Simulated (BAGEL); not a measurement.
# C2H5N (SMILES C1CN1), run twice

Aim: a single-point energy of C2H5N at CASCI(6 orbitals)/cc-pVDZ (DKH2, density fitting with tzvpp-jkfit, Cartesian functions).

The results are computed with BAGEL 1.2.2.

2 further runs of the same task are left out: 2 set aside as unsound or not needed.

### Step 1. Starting point

C2H5N has 8 atoms, charge 0, and is taken as a singlet. SMILES: `C1CN1`. Geometry: relaxed at GFN2-xTB.

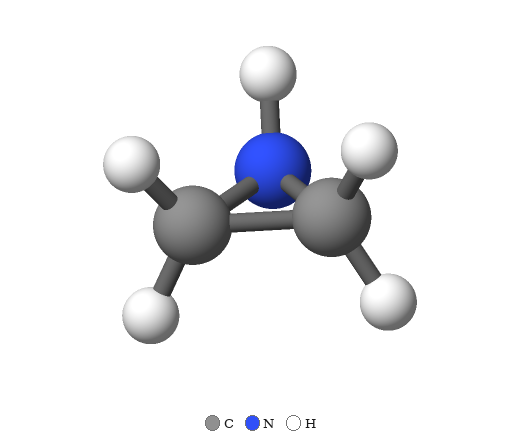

The structure, seen from a chosen angle (carbon grey, nitrogen blue, hydrogen white).

### Step 2. First attempt

Input file input.json:

```json
{ "bagel": [

{
  "title": "molecule",
  "basis": "cc-pvdz.json",
  "df_basis": "tzvpp-jkfit",
  "angstrom": true,
  "cartesian": true,
  "dkh": true,
  "finite_nucleus": true,
  "geometry": [
    { "atom": "C", "xyz": [   -0.440320,    0.368180,   -0.532490 ] },
    { "atom": "C", "xyz": [    0.705550,    0.036090,    0.338370 ] },
    { "atom": "N", "xyz": [   -0.631410,   -0.384560,    0.684110 ] },
    { "atom": "H", "xyz": [   -0.530100,   -0.127020,   -1.492860 ] },
    { "atom": "H", "xyz": [   -0.842500,    1.371820,   -0.509460 ] },
    { "atom": "H", "xyz": [    1.116380,    0.804500,    0.978980 ] },
    { "atom": "H", "xyz": [    1.429340,   -0.695250,   -0.003690 ] },
    { "atom": "H", "xyz": [    1.479340,   -0.695250,   -0.003690 ] }
  ]
},
{
  "title": "hf"
},
{
  "title": "fci",
  "nstate": 1,
  "ncore": 10,
  "norb": 6,
  "dipoles": true,
  "maxiter": 71
}

]}
```

The basis set cc-pVDZ is read from a file made from the Basis Set Exchange's data (not shown).

Command:

```
BAGEL_NUM_THREADS=1 BAGEL input.json > input.out
```

The log of the run:

```text
* using 1 threads per process

  ===============================================================
  ===============================================================

  Cartesian basis functions are used
  *** Geometry ***

  { "atom" : "C", "xyz" : [     -0.832084,      0.695759,     -1.006260 ] },
  { "atom" : "C", "xyz" : [      1.333296,      0.068200,      0.639427 ] },
  { "atom" : "N", "xyz" : [     -1.193192,     -0.726713,      1.292781 ] },
  { "atom" : "H", "xyz" : [     -1.001744,     -0.240033,     -2.821097 ] },
  { "atom" : "H", "xyz" : [     -1.592094,      2.592364,     -0.962740 ] },
  { "atom" : "H", "xyz" : [      2.109652,      1.520285,      1.850004 ] },
  { "atom" : "H", "xyz" : [      2.701061,     -1.313832,     -0.006973 ] },
  { "atom" : "H", "xyz" : [      2.795547,     -1.313832,     -0.006973 ] },

  Number of auxiliary basis functions:      371

  Since a DF basis is specified, we compute 2- and 3-index integrals:
    o Being stored without compression. Storage requirement is 0.015 GB

  Number of basis functions:       70
  Number of electrons      :       24

    * METHOD: MOLECULE                             0.11

  *** RHF ***

  === Nuclear Repulsion ===
    86.4892986790

      * DIIS with orbital gradients will be used.

  === RHF iteration (cc-pvdz.json) ===
      0        -99.21887533          0.12559605           0.03
      1       -102.62920626          0.15951953           0.02
      2       -122.65866164          0.05534294           0.02
      3       -123.53292484          0.01675521           0.03
      4       -123.55171304          0.01523020           0.02
      5       -123.64239888          0.00240062           0.03
      6       -123.64714133          0.00080139           0.02
      7       -123.64786206          0.00036329           0.02
      8       -123.64807977          0.00015049           0.02
      9       -123.64812326          0.00003565           0.02
     10       -123.64812500          0.00001015           0.02
     11       -123.64812513          0.00000379           0.02
     12       -123.64812516          0.00000133           0.02
     13       -123.64812516          0.00000066           0.02
     14       -123.64812516          0.00000034           0.03
     15       -123.64812516          0.00000013           0.02
     16       -123.64812516          0.00000007           0.02
     17       -123.64812516          0.00000003           0.03
     18       -123.64812516          0.00000002           0.03
     19       -123.64812516          0.00000001           0.02
    * SCF iteration converged.

    * Permanent dipole moment:
           (   -1.709846,    -0.308387,     0.718842) a.u.

    * METHOD: HF                                   0.54

  ---------------------------
        FCI calculation
  ---------------------------

  Performs exactly the same way as Knowles & Handy 1984 CPL

  o alpha-beta strings
      length:            30
  o size of the space
      determinant space:  225
      spin-adapted space: 105

  o single displacement lists (alpha)
      length:           150
  o single displacement lists (beta)
      length:           150
 Constructing space of all determinants that can formed by removing 1 electron from 2 alpha and 2 beta electrons.

 Space is made up of 4 determinants.
  o forming links

     guess   0:   closed 11....               open ......

  === FCI iteration ===

      0  0      -123.64812516     1.88e-03      0.00
      1  0      -123.64899489     3.63e-04      0.00
      2  0      -123.64904038     6.96e-05      0.00
      3  0      -123.64904161     1.14e-05      0.00
      4  0      -123.64904164     1.79e-06      0.00
      5  0      -123.64904164     2.85e-07      0.00
      6  0      -123.64904164     4.07e-08      0.00
      7  0      -123.64904164     5.61e-09      0.00
      8  0      -123.64904164     6.68e-10      0.00
      9  0 *    -123.64904164     7.48e-11      0.00

     * ci vector, state   0, <S^2> = -0.0000
       22....    -0.9994014966

    * Permanent dipole moment: state 0
           (   -1.688436,    -0.303106,     0.706467) a.u.

    * METHOD: FCI                                  0.03

  ===============================================================
```

Run time: 0.85 s. Hardware: 1 thread of Arm Neoverse V2, shared host; peak memory 0.14 GiB.

### Step 3. Diagnosis

The program ended normally, but the settings are unsound, so its numbers aren't properties of the molecule.

What is wrong: two atoms lie on top of or far too near each other. As the program read them, the closest atoms are 0.05 Å apart, against 1.02 Å in the sound input.

### Step 4. Second attempt

Input file casci.json:

```json
{ "bagel" : [

{
  "title" : "molecule",
  "basis" : "cc-pvdz.json",
  "df_basis" : "tzvpp-jkfit",
  "angstrom" : true,
  "cartesian" : true,
  "dkh" : true,
  "finite_nucleus" : true,
  "geometry" : [
    { "atom" : "C", "xyz" : [   -0.440320,    0.368180,   -0.532490 ] },
    { "atom" : "C", "xyz" : [    0.705550,    0.036090,    0.338370 ] },
    { "atom" : "N", "xyz" : [   -0.631410,   -0.384560,    0.684110 ] },
    { "atom" : "H", "xyz" : [   -0.530100,   -0.127020,   -1.492860 ] },
    { "atom" : "H", "xyz" : [   -0.842500,    1.371820,   -0.509460 ] },
    { "atom" : "H", "xyz" : [    1.116380,    0.804500,    0.978980 ] },
    { "atom" : "H", "xyz" : [    1.429340,   -0.695250,   -0.003690 ] },
    { "atom" : "H", "xyz" : [   -0.806940,   -1.373750,    0.537050 ] }
  ]
},
{ "title" : "hf" },
{ "title" : "fci", "nstate" : 1, "ncore" : 10, "norb" : 6, "dipoles" : true }

]}
```

The basis set cc-pVDZ is read from a file made from the Basis Set Exchange's data (not shown).

Command:

```
BAGEL_NUM_THREADS=1 BAGEL casci.json > casci.out
```

The log of the run:

```text
* using 1 threads per process

  ===============================================================
  ===============================================================

  Cartesian basis functions are used
  *** Geometry ***

  { "atom" : "C", "xyz" : [     -0.832084,      0.695759,     -1.006260 ] },
  { "atom" : "C", "xyz" : [      1.333296,      0.068200,      0.639427 ] },
  { "atom" : "N", "xyz" : [     -1.193192,     -0.726713,      1.292781 ] },
  { "atom" : "H", "xyz" : [     -1.001744,     -0.240033,     -2.821097 ] },
  { "atom" : "H", "xyz" : [     -1.592094,      2.592364,     -0.962740 ] },
  { "atom" : "H", "xyz" : [      2.109652,      1.520285,      1.850004 ] },
  { "atom" : "H", "xyz" : [      2.701061,     -1.313832,     -0.006973 ] },
  { "atom" : "H", "xyz" : [     -1.524896,     -2.596011,      1.014877 ] },

  Number of auxiliary basis functions:      371

  Since a DF basis is specified, we compute 2- and 3-index integrals:
    o Being stored without compression. Storage requirement is 0.015 GB

  Number of basis functions:       70
  Number of electrons      :       24

    * METHOD: MOLECULE                             0.10

  *** RHF ***

  === Nuclear Repulsion ===
    76.8510213583

      * DIIS with orbital gradients will be used.

  === RHF iteration (cc-pvdz.json) ===
      0       -110.26078532          0.12410840           0.03
      1       -110.61641832          0.16620686           0.02
      2       -132.07725943          0.05331230           0.02
      3       -132.77981889          0.02297090           0.03
      4       -132.94107219          0.00681677           0.02
      5       -132.95693635          0.00176465           0.02
      6       -132.95841406          0.00056656           0.02
      7       -132.95854161          0.00011303           0.02
      8       -132.95855344          0.00003315           0.02
      9       -132.95855456          0.00000603           0.03
     10       -132.95855460          0.00000123           0.02
     11       -132.95855460          0.00000042           0.03
     12       -132.95855460          0.00000017           0.03
     13       -132.95855460          0.00000004           0.03
     14       -132.95855460          0.00000001           0.03
     15       -132.95855460          0.00000000           0.02
    * SCF iteration converged.

    * Permanent dipole moment:
           (   -0.313844,     0.265560,     0.514505) a.u.

    * METHOD: HF                                   0.44

  ---------------------------
        FCI calculation
  ---------------------------

  Performs exactly the same way as Knowles & Handy 1984 CPL

  o alpha-beta strings
      length:            30
  o size of the space
      determinant space:  225
      spin-adapted space: 105

  o single displacement lists (alpha)
      length:           150
  o single displacement lists (beta)
      length:           150
 Constructing space of all determinants that can formed by removing 1 electron from 2 alpha and 2 beta electrons.

 Space is made up of 4 determinants.
  o forming links

     guess   0:   closed 11....               open ......

  === FCI iteration ===

      0  0      -132.95855460     1.41e-03      0.00
      1  0      -132.95895357     1.28e-04      0.00
      2  0      -132.95895740     1.64e-05      0.00
      3  0      -132.95895749     1.99e-06      0.00
      4  0      -132.95895749     2.24e-07      0.00
      5  0      -132.95895749     2.48e-08      0.00
      6  0      -132.95895749     3.11e-09      0.00
      7  0      -132.95895749     3.29e-10      0.00
      8  0 *    -132.95895749     2.64e-11      0.00

     * ci vector, state   0, <S^2> = 0.0000
       22....     0.9998155845

    * Permanent dipole moment: state 0
           (   -0.312622,     0.263893,     0.512266) a.u.

    * METHOD: FCI                                  0.03

  ===============================================================
```

It took 0.74 s on 1 thread of Arm Neoverse V2, shared host; peak memory 0.14 GiB.

### Step 5. Outcome

Level: CASCI(6 orbitals)/cc-pVDZ (DKH2, density fitting with tzvpp-jkfit, Cartesian functions).

```
                                               quantity          value
                                           total energy  -132.95896 Eh
dipole moment (of the density that the program reports)         1.67 D
```

What this shows: The first attempt's energy was +253.336 eV off this one.
